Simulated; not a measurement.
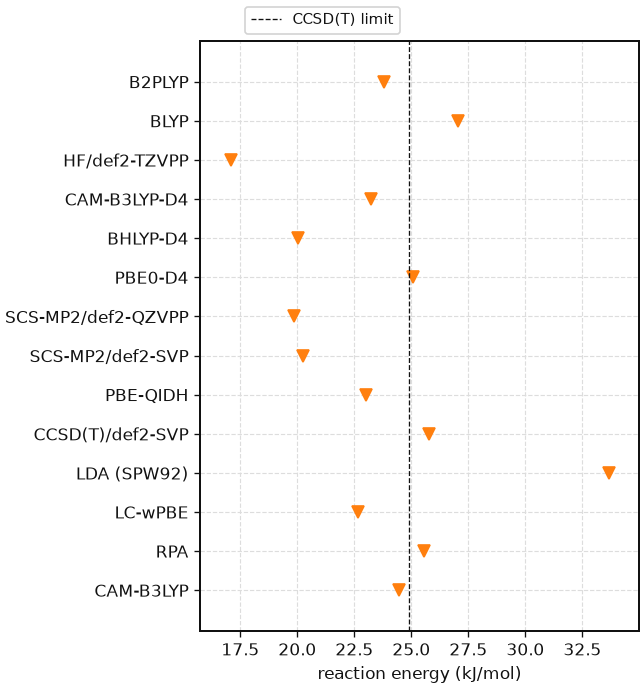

Electronic reaction energy of CH₅BTe (CB[TeH]) + BSiNH₄ (B1N[SiH2]1) → BSiNH₄Te ([TeH]B1N[SiH2]1) + CH₅B (BC) (SMILES in brackets) at several levels (functionals in def2-TZVPP unless a basis is named), isolated molecules at PBE0-D4 triple-zeta geometries, minima by their frequencies, no zero-point or thermal terms. The line is frozen-core CCSD(T) at the basis limit (MP2 extrapolated from triple and quadruple zeta, plus CCSD(T) less MP2 in a smaller set). B2PLYP, PBE-QIDH and RPA hold a correlation term that converges slowly with the basis, so part of the distance to the limit is basis error. No dispersion term is added to B2PLYP, BLYP, PBE-QIDH, LC-wPBE and CAM-B3LYP. The distance of SCS-MP2/def2-QZVPP, SCS-MP2/def2-SVP and CCSD(T)/def2-SVP to the limit includes basis error. Core potentials past Kr.

Which level comes closest to the line (CCSD(T) limit), and which misses most?

Closest PBE0-D4 (25.1 kJ/mol), against 24.9 kJ/mol; farthest LDA (SPW92) (33.7 kJ/mol).

Give the values.

| level | kJ/mol | less CCSD(T) limit |
| --- | --- | --- |
| B2PLYP | 23.8 | −1.1 |
| BLYP | 27.1 | 2.1 |
| HF/def2-TZVPP | 17.1 | −7.8 |
| CAM-B3LYP-D4 | 23.2 | −1.7 |
| BHLYP-D4 | 20.0 | −4.9 |
| PBE0-D4 | 25.1 | 0.2 |
| SCS-MP2/def2-QZVPP | 19.8 | −5.1 |
| SCS-MP2/def2-SVP | 20.2 | −4.7 |
| PBE-QIDH | 23.0 | −1.9 |
| CCSD(T)/def2-SVP | 25.8 | 0.9 |
| LDA (SPW92) | 33.7 | 8.7 |
| LC-wPBE | 22.7 | −2.3 |
| RPA | 25.5 | 0.6 |
| CAM-B3LYP | 24.5 | −0.5 |
| CCSD(T) limit | 24.9 | 0.0 |

Note: outer-core shells are correlated without core-valence functions, which makes the correlated values less sure; spin-orbit coupling is left out, and with Te it can shift these values.
